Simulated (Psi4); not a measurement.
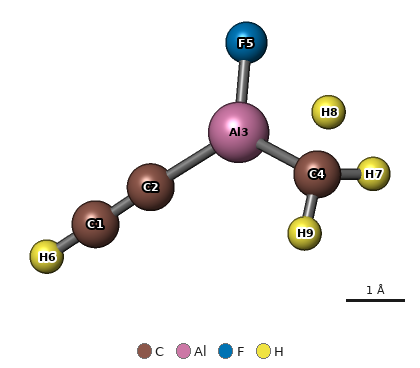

Figure 1. The structure as given in the input (ball-and-stick view, seen at a tilt; atoms are numbered from 1 in the order of the input). Sticks mark near contacts.

**Single-point calculation, with input and output: C3H4AlF**

C3H4AlF, computed with DSD-PBEP86/cc-pVDZ, RKS (Psi4 1.11).

A bond length was changed on purpose from its optimised value.

**The input (job.py)**
```python
import psi4

psi4.set_memory(1600000000)
psi4.set_num_threads(1)
psi4.set_output_file('run.log', False)

molecule = psi4.geometry("""
0 1
C     -0.375022     3.375962     0.118927
C     -0.284322     2.237362    -0.280273
Al    -0.183222     0.427762    -0.851873
C     -1.028222    -1.056138     0.048827
F      0.696378     0.145762    -2.218673
H     -0.450622     4.382262     0.465127
H     -1.749422    -1.550838    -0.608873
H      0.298900    -2.419800     0.555700
H     -1.554422    -0.740038     0.952027
units angstrom
symmetry c1
no_reorient
no_com
""")

psi4.set_options({
    'basis': 'cc-pVDZ',
    'puream': True,
    'e_convergence': 1e-09,
    'd_convergence': 1e-08,
    'scf_type': 'pk',
    'dft_radial_points': 99,
    'dft_spherical_points': 590,
    'num_frozen_docc': 9,
})

e, wfn = psi4.energy("dsd-pbep86", molecule=molecule, return_wfn=True)
print(f'dsd-pbep86 energy: {e:.10f} Eh')
```

Run on 1 thread of Intel Xeon @ 2.50GHz (Skylake/Cascade Lake), 12 GiB of memory available, shared host.

Launch command:
```bash
python job.py
```

**Log**
```
anni,

    h
    h
    h

    -----------------------------------------------------------------------

    Memory:     1.5 GiB
    Threads:    1
                ecpint, einsums, f̶o̶r̶t̶e̶, gauxc, gcp, g̶d̶m̶a̶, geometric, g̶p̶u̶_̶d̶f̶c̶c̶,
                i̶n̶t̶e̶g̶r̶a̶t̶o̶r̶x̶x̶, i̶p̶i̶, libefp, m̶d̶i̶, m̶p̶2̶d̶, m̶r̶c̶c̶, ooo,
                o̶p̶e̶n̶f̶e̶r̶m̶i̶o̶n̶p̶s̶i̶4̶, pcmsolver, p̶s̶i̶4̶f̶o̶c̶k̶c̶i̶, p̶s̶i̶x̶a̶s̶,
                p̶y̶e̶i̶n̶s̶u̶m̶s̶, r̶e̶s̶p̶, s̶i̶m̶i̶n̶t̶, s̶n̶s̶m̶p̶2̶,
                v̶2̶r̶d̶m̶_̶c̶a̶s̶s̶c̶f̶

   => Loading Basis Set <=

    Name: CC-PVDZ
    Role: ORBITAL
    Keyword: BASIS

         ---------------------------------------------------------
                                   SCF
                              RKS Reference
                        1 Threads,   1525 MiB Core
         ---------------------------------------------------------

  ==> Geometry <==

    Molecular point group: c1
    Full point group: C1

    Geometry (in Angstrom), charge = 0, multiplicity = 1:

       Center              X                  Y                   Z               Mass
    ------------   -----------------  -----------------  -----------------  -----------------
         C           -0.375022000000     3.375962000000     0.118927000000    12.000000000000
         C           -0.284322000000     2.237362000000    -0.280273000000    12.000000000000
         AL          -0.183222000000     0.427762000000    -0.851873000000    26.981538530000
         C           -1.028222000000    -1.056138000000     0.048827000000    12.000000000000
         F            0.696378000000     0.145762000000    -2.218673000000    18.998403162730
         H           -0.450622000000     4.382262000000     0.465127000000     1.007825032230
         H           -1.749422000000    -1.550838000000    -0.608873000000     1.007825032230
         H            0.298900000000    -2.419800000000     0.555700000000     1.007825032230
         H           -1.554422000000    -0.740038000000     0.952027000000     1.007825032230

  Running in c1 symmetry.

  Rotational constants: A =      0.11656  B =      0.06250  C =      0.04582 [cm^-1]
  Rotational constants: A =   3494.45583  B =   1873.65662  C =   1373.67410 [MHz]
  Nuclear repulsion =  176.735255196427090

  Charge       = 0
  Multiplicity = 1
  Electrons    = 44
  Nalpha       = 22
  Nbeta        = 22

  ==> Algorithm <==

  SCF Algorithm Type is PK.
  DIIS enabled.
  MOM disabled.
  Fractional occupation disabled.
  Guess Type is SAD.
  Energy threshold   = 1.00e-09
  Density threshold  = 1.00e-08
  Integral threshold = 1.00e-12

  ==> Primary Basis <==

  Basis Set: CC-PVDZ
    Blend: CC-PVDZ
    Number of shells: 44
    Number of basis functions: 94
    Number of Cartesian functions: 99
    Spherical Harmonics?: true
    Max angular momentum: 2

  ==> DFT Potential <==

   => LibXC <=

    Version 7.1.2

   => Composite Functional: DSD-PBEP86 <=

    DSD-PBEP86 SCS Double Hybrid XC Functional (not dispersion corrected)

    Deriv               =              1
    GGA                 =           TRUE
    Meta                =          FALSE

    Exchange Hybrid     =           TRUE
    MP2 Hybrid          =           TRUE

   => Exchange Functionals <=

    0.2800     XC_GGA_X_PBE

   => Exact (HF) Exchange <=

    0.7200               HF

   => Correlation Functionals <=

    0.4400     XC_GGA_C_P86

   => MP2 Correlation <=

    MP2 SCS Hybrid      =           TRUE
    MP2 OS Alpha        =       0.510000
    MP2 SS Alpha        =       0.360000

   => LibXC Density Thresholds  <==

    XC_GGA_C_P86:  1.00E-15
    XC_GGA_X_PBE:  1.00E-15

   => Molecular Quadrature <=

    Radial Scheme          =       TREUTLER
    Pruning Scheme         =           NONE
    Nuclear Scheme         =       TREUTLER

    Blocking Scheme        =         OCTREE
    BS radius alpha        =              1
    Pruning alpha          =              1
    Radial Points          =             99
    Spherical Points       =            590
    Total Points           =         502478
    Total Blocks           =           3583
    Max Points             =            256
    Max Functions          =             94
    Weights Tolerance      =       1.00E-15

  ==> Integral Setup <==

  Using in-core PK algorithm.
   Calculation information:
      Number of atoms:                   9
      Number of AO shells:              44
      Number of primitives:            158
      Number of atomic orbitals:        99
      Number of basis functions:        94

      Integral cutoff                 1.00e-12
      Number of threads:                 1

  Performing in-core PK
  Using 19940690 doubles for integral storage.
  We computed 417853 shell quartets total.
  Whereas there are 490545 unique shell quartets.

  ==> DiskJK: Disk-Based J/K Matrices <==

    J tasked:                  Yes
    K tasked:                  Yes
    wK tasked:                  No
    Memory [MiB]:              595
    Schwarz Cutoff:          1E-12

  Cached 50.0% of DFT collocation blocks in 0.492 [GiB].

  Minimum eigenvalue in the overlap matrix is 6.1867875673E-04.
  Reciprocal condition number of the overlap matrix is 1.3305756292E-04.
    Using symmetric orthogonalization.

  ==> Pre-Iterations <==

  SCF Guess: Superposition of Atomic Densities via on-the-fly atomic UHF (no occupation information).

   -------------------------
    Irrep   Nso     Nmo
   -------------------------
     A         94      94
   -------------------------
    Total      94      94
   -------------------------

  ==> Iterations <==

                        Total Energy        Delta E     RMS |[F,P]|

   @RKS iter SAD:  -456.25303277480612   -4.56253e+02   0.00000e+00
   @RKS iter   1:  -457.58573888050739   -1.33271e+00   7.17603e-03 DIIS/ADIIS
   @RKS iter   2:  -457.67983722241786   -9.40983e-02   6.14974e-03 DIIS/ADIIS
   @RKS iter   3:  -457.85801240836042   -1.78175e-01   5.98209e-04 DIIS/ADIIS
   @RKS iter   4:  -457.85971921884976   -1.70681e-03   3.80568e-04 DIIS/ADIIS
   @RKS iter   5:  -457.86043262003739   -7.13401e-04   1.09704e-04 DIIS/ADIIS
   @RKS iter   6:  -457.86049313193126   -6.05119e-05   1.82143e-05 DIIS
   @RKS iter   7:  -457.86049689495241   -3.76302e-06   4.82268e-06 DIIS
   @RKS iter   8:  -457.86049720934068   -3.14388e-07   2.87470e-06 DIIS
   @RKS iter   9:  -457.86049728251987   -7.31792e-08   9.19948e-07 DIIS
   @RKS iter  10:  -457.86049730175063   -1.92308e-08   3.18802e-07 DIIS
   @RKS iter  11:  -457.86049730312999   -1.37936e-09   8.98973e-08 DIIS
   @RKS iter  12:  -457.86049730337407   -2.44086e-10   2.05899e-08 DIIS
   @RKS iter  13:  -457.86049730093987    2.43421e-09   4.29829e-09 DIIS
   @RKS iter  14:  -457.86049730093890    9.66338e-13   1.65104e-09 DIIS
  Energy and wave function converged.

  ==> Post-Iterations <==

   Electrons on quadrature grid:
      Ntotal   =   44.0000005825 ; deviation = 5.825e-07

    Orbital Energies [Eh]
    ---------------------

    Doubly Occupied:

       1A    -57.662062     2A    -25.693417     3A    -10.912992
       4A    -10.887110     5A    -10.856707     6A     -4.669845
       7A     -3.065951     8A     -3.063917     9A     -3.061084
      10A     -1.402215    11A     -0.937287    12A     -0.838058
      13A     -0.682046    14A     -0.602350    15A     -0.552286
      16A     -0.541025    17A     -0.527684    18A     -0.519095
      19A     -0.435867    20A     -0.379277    21A     -0.376570
      22A     -0.356584

    Virtual:

      23A     -0.015375    24A      0.040679    25A      0.081753
      26A      0.098628    27A      0.152297    28A      0.161569
      29A      0.163119    30A      0.178236    31A      0.199386
      32A      0.232168    33A      0.288532    34A      0.317770
      35A      0.382693    36A      0.419117    37A      0.435455
      38A      0.447848    39A      0.450532    40A      0.518211
      41A      0.555782    42A      0.612936    43A      0.628123
      44A      0.638144    45A      0.661822    46A      0.701705
      47A      0.752272    48A      0.783388    49A      0.801131
      50A      0.810175    51A      0.816705    52A      0.835620
      53A      0.898779    54A      0.966191    55A      1.029895
      56A      1.067505    57A      1.160027    58A      1.164044
      59A      1.219459    60A      1.235156    61A      1.257545
      62A      1.305408    63A      1.392312    64A      1.454182
      65A      1.460840    66A      1.494323    67A      1.511185
      68A      1.518573    69A      1.564516    70A      1.588615
      71A      1.606081    72A      1.630587    73A      1.720461
      74A      1.727964    75A      1.758542    76A      1.775484
      77A      1.881955    78A      1.928072    79A      1.977194
      80A      2.007645    81A      2.148585    82A      2.249082
      83A      2.362683    84A      2.398230    85A      2.563982
      86A      2.581938    87A      2.625058    88A      2.661465
      89A      3.323235    90A      3.870829    91A      3.878298
      92A      3.889285    93A      3.943275    94A      3.981565

    Final Occupation by Irrep:
              A
    DOCC [    22 ]
    NA   [    22 ]
    NB   [    22 ]

  @RKS Final Energy:  -457.86049730093890

   => Energetics <=

    Nuclear Repulsion Energy =            176.7352551964270901
    One-Electron Energy =                -983.6681431055329767
    Two-Electron Energy =                 362.3577022159329886
    DFT Exchange-Correlation Energy =     -13.2853116077660491
    Empirical Dispersion Energy =           0.0000000000000000
    VV10 Nonlocal Energy =                  0.0000000000000000
    Total Energy =                       -457.8604973009389028

Computation Completed

Properties will be evaluated at   0.000000,   0.000000,   0.000000 [a0]

Properties computed using the SCF density matrix

 Multipole Moments:

 ------------------------------------------------------------------------------------
     Multipole            Electronic (a.u.)      Nuclear  (a.u.)        Total (a.u.)
 ------------------------------------------------------------------------------------

 L = 1.  Multiply by 2.5417464519 to convert [e a0] to [Debye]
 Dipole X            :         17.5721556          -18.3217376           -0.7495820
 Dipole Y            :        -63.6102717           64.0380298            0.4277581
 Dipole Z            :         57.9937873          -57.3598756            0.6339117
 Magnitude           :                                                    1.0708381

 ------------------------------------------------------------------------------------

	total time  =         40 seconds =       0.67 minutes

   => Loading Basis Set <=

    Name: (CC-PVDZ AUX)
    Role: RIFIT
    Keyword: DF_BASIS_MP2

	 --------------------------------------------------------
	                          DF-MP2
	      2nd-Order Density-Fitted Moller-Plesset Theory
	              RMP2 Wavefunction,   1 Threads

	 --------------------------------------------------------

   => Auxiliary Basis Set <=

  Basis Set: (CC-PVDZ AUX)
    Blend: CC-PVDZ-RI
    Number of shells: 120
    Number of basis functions: 356
    Number of Cartesian functions: 414
    Spherical Harmonics?: true
    Max angular momentum: 3

	 --------------------------------------------------------
	                 NBF =    94, NAUX =   356
	 --------------------------------------------------------
	   CLASS    FOCC     OCC    AOCC    AVIR     VIR    FVIR
	   PAIRS       9      22      13      72      72       0
	 --------------------------------------------------------

	-----------------------------------------------------------
	 ==================> DF-MP2 Energies <====================
	-----------------------------------------------------------
	 Reference Energy          =    -457.8604973009389028 [Eh]
	 Singles Energy            =      -0.0000000000000000 [Eh]
	 Same-Spin Energy          =      -0.1805442021346871 [Eh]
	 Opposite-Spin Energy      =      -0.5536252246635767 [Eh]
	 Correlation Energy        =      -0.7341694267982638 [Eh]
	 Total Energy              =    -458.5946667277371489 [Eh]
	-----------------------------------------------------------
	 ================> DF-SCS-MP2 Energies <==================
	-----------------------------------------------------------
	 SCS Same-Spin Scale       =       0.3600000000000000 [-]
	 SCS Opposite-Spin Scale   =       0.5100000000000000 [-]
	 SCS Same-Spin Energy      =      -0.0649959127684874 [Eh]
	 SCS Opposite-Spin Energy  =      -0.2823488645784241 [Eh]
	 SCS Correlation Energy    =      -0.7245316703078544 [Eh]
	 SCS Total Energy          =    -458.5850289712467429 [Eh]
	-----------------------------------------------------------

    DSD-PBEP86 Energy Summary
    -------------------------
    DFT Reference Energy                  =  -457.8604973009389028
    Scaled MP2 Correlation                =    -0.3473447773469115
    @Final double-hybrid DFT total energy =  -458.2078420782858075

	total time  =          1 seconds =       0.02 minutes
```

**Standard output**
```
dsd-pbep86 energy: -458.2078420783 Eh
```

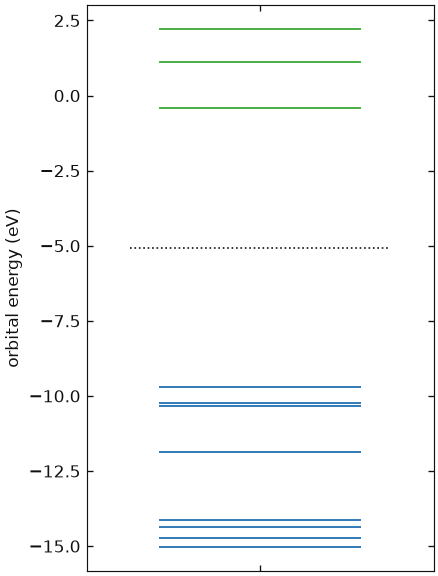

Figure 2. Orbital energies near the frontier; the dotted line parts filled from empty levels, and levels within 0.02 eV of each other stand side by side. Highest filled −9.70 eV, lowest empty −0.42 eV, 9.28 eV apart.

**Key numbers**

- outcome: converged
- total energy: −458.207842 hartree
- SCF energy: −457.860497 hartree
- basis functions: 94
- HOMO: −9.70 eV
- LUMO: −0.42 eV
- wall time: 43 s
- peak memory: 0.99 GiB
